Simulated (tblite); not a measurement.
# Energy and gradient calculation, with input and output: C₃H₂F₄

- system: C₃H₂F₄, SMILES FC1(F)CC1(F)F
- method: GFN2-xTB, R-SCC (tblite 0.8.0)

The geometry comes from this level: GFN2-xTB.

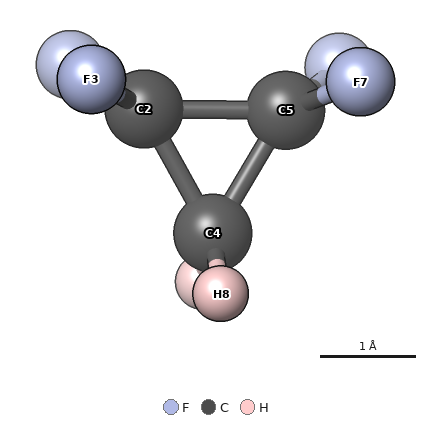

Fig. 1: The structure as given in the input (ball-and-stick view, seen at a tilt; atoms are numbered from 1 in the order of the input).

Summary:

- outcome: converged
- total energy: −26.328528 hartree
- basis functions: 30
- largest force: 0.016 eV/Å
- HOMO: −12.72 eV
- LUMO: −3.49 eV
- dipole moment: 2.88 D
- hardware: 1 thread of Intel Xeon @ 2.50GHz (Skylake/Cascade Lake), 189 GiB of memory available, shared host
- wall time: 0.59 s
- peak memory: 0.066 GiB

Notes:

Settings chosen away from the usual ones: accuracy. These settings are looser than, or depart from, a standard set-up, so the numbers are not reference values for this system.

Input file (run.py):
```python
import json
import numpy as np
from tblite.interface import Calculator

symbols = ["F", "C", "F", "C", "C", "F", "F", "H", "H"]
numbers = np.array([9, 6, 9, 6, 6, 9, 9, 1, 1])
positions = np.array([  # bohr
    [3.198739, -1.816575, 0.333707],
    [1.092413, -0.905443, -0.735557],
    [1.038631, -1.567358, -3.179653],
    [-1.324660, -0.802094, 0.755210],
    [0.045769, 1.595401, 0.085926],
    [1.213431, 2.926260, 1.896472],
    [-0.944825, 3.185417, -1.617398],
    [-3.060015, -1.203302, -0.239315],
    [-1.259502, -1.412306, 2.700627],
])

xtb = Calculator("GFN2-xTB", numbers, positions, charge=0, uhf=0)
xtb.set("accuracy", 100)
wfn = xtb.singlepoint()

print(f"Energy: {wfn.get('energy') * 2625.4996:.8f} kJ/mol")
eps = np.atleast_2d(wfn.get("orbital-energies")) * 27.211386
occ = np.atleast_2d(wfn.get("orbital-occupations"))
filled = occ.sum(axis=0) if eps.shape[0] == 1 else occ[0]
homo = np.nonzero(filled > 0.5)[0].max()
print(f"HOMO {eps[0, homo]:.4f} eV")
if homo + 1 < eps.shape[1]:
    print(f"LUMO {eps[0, homo + 1]:.4f} eV, gap {eps[0, homo + 1] - eps[0, homo]:.4f} eV")
mu = wfn.get("dipole") * 2.541746
print(f"dipole: {np.linalg.norm(mu):.4f} D, components " + " ".join(f"{c:.4f}" for c in mu))
q = wfn.get("charges")
g = wfn.get("gradient")
print("atom     charge      dE/dx        dE/dy        dE/dz   (Eh/bohr)")
for i, s in enumerate(symbols):
    print(f"{s:<2}{i + 1:<3} {q[i]:9.4f} {g[i, 0]:12.7f} {g[i, 1]:12.7f} {g[i, 2]:12.7f}")
print(f"gradient norm {np.linalg.norm(g):.6f} Eh/bohr")
out = {k: np.asarray(wfn.get(k)).tolist() for k in ("energy", "gradient", "charges", "dipole", "orbital-energies", "orbital-occupations")}
out.update(symbols=symbols, positions=(positions * 0.529177210903).tolist())
json.dump(out, open("results.json", "w"))
```

Launched with:
```bash
python run.py
```

Log:
```
------------------------------------------------------------
  cycle        total energy    energy error   density error
------------------------------------------------------------
      1     -26.11543278361  -2.6242895E+01   2.0841215E-01
      2     -26.32026371544  -2.0483093E-01   9.1147743E-02
      3     -26.32701284861  -6.7491332E-03   4.6475798E-02
      4     -26.32826188450  -1.2490359E-03   1.3976539E-02
      5     -26.32852213036  -2.6024587E-04   4.2561409E-03
      6     -26.32852826658  -6.1362189E-06   4.8009465E-04
------------------------------------------------------------

 total:                                   0.007 sec
Energy: -69125.54043250 kJ/mol
HOMO -12.7158 eV
LUMO -3.4879 eV, gap 9.2280 eV
dipole: 2.8752 D, components -2.2122 -1.3374 1.2587
atom     charge      dE/dx        dE/dy        dE/dz   (Eh/bohr)
F 1     -0.1888   -0.0000575    0.0000330   -0.0000023
C 2      0.3261    0.0002642   -0.0000581    0.0001457
F 3     -0.1892   -0.0000711   -0.0000509   -0.0001352
C 4     -0.1208   -0.0000808   -0.0000405    0.0001125
C 5      0.3262   -0.0001222    0.0001866   -0.0000846
F 6     -0.1891    0.0000296   -0.0001295    0.0000305
F 7     -0.1889   -0.0000177    0.0000236   -0.0000112
H 8      0.1122    0.0000349    0.0000117   -0.0000539
H 9      0.1122    0.0000205    0.0000241   -0.0000015
gradient norm 0.000477 Eh/bohr
```

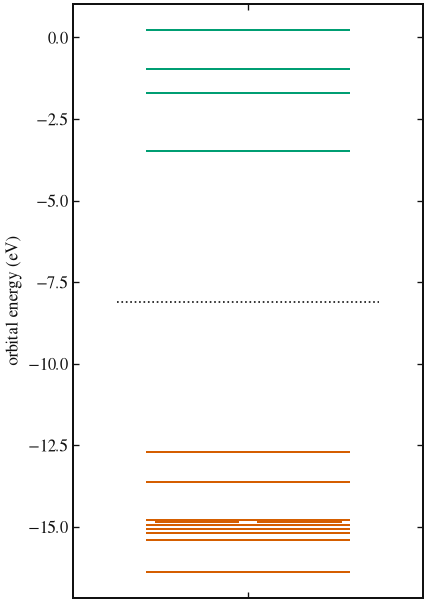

Fig. 2: Orbital energies near the frontier; the dotted line parts filled from empty levels, and levels within 0.02 eV of each other stand side by side. Highest filled −12.72 eV, lowest empty −3.49 eV, 9.23 eV apart.
